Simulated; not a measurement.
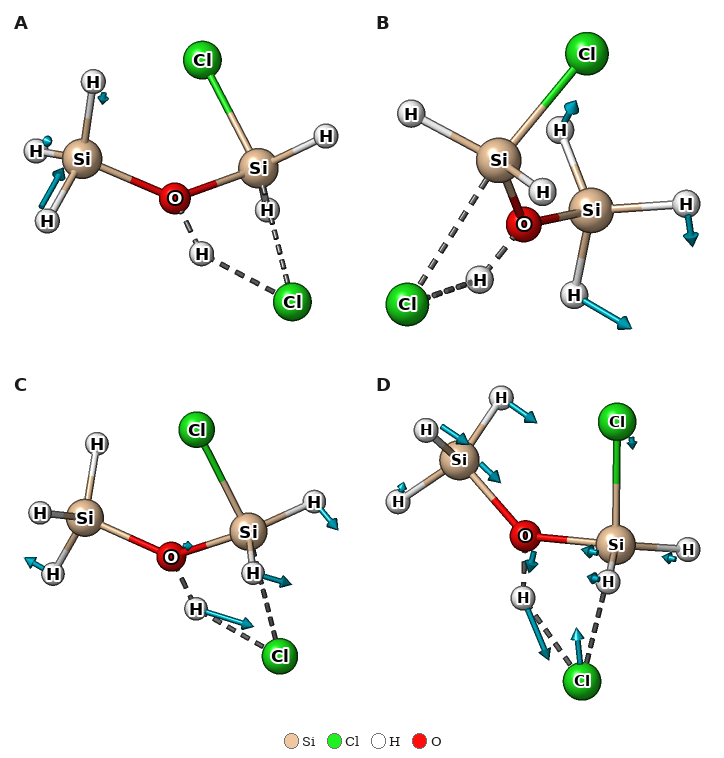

4 normal modes of one molecule or complex, as arrows. Broken sticks mark bonds that form or break. Harmonic vibrations computed with RKS PBE0-D4/def2-TZVP at a stationary point of the same level. It is a saddle point of order 1.

### Match the panels to the wavenumbers 326 cm⁻¹, 761 cm⁻¹, 953 cm⁻¹, 2269 cm⁻¹.

A: 2269 cm⁻¹
B: 953 cm⁻¹
C: 761 cm⁻¹
D: 326 cm⁻¹

Run time: the PBE0-D4/def2-TZVP vibrational analysis behind this (11 atoms in its input) took 1.7 min on 8 threads of Arm Neoverse V2. The host was shared, so the time is rough. The program was a development build.
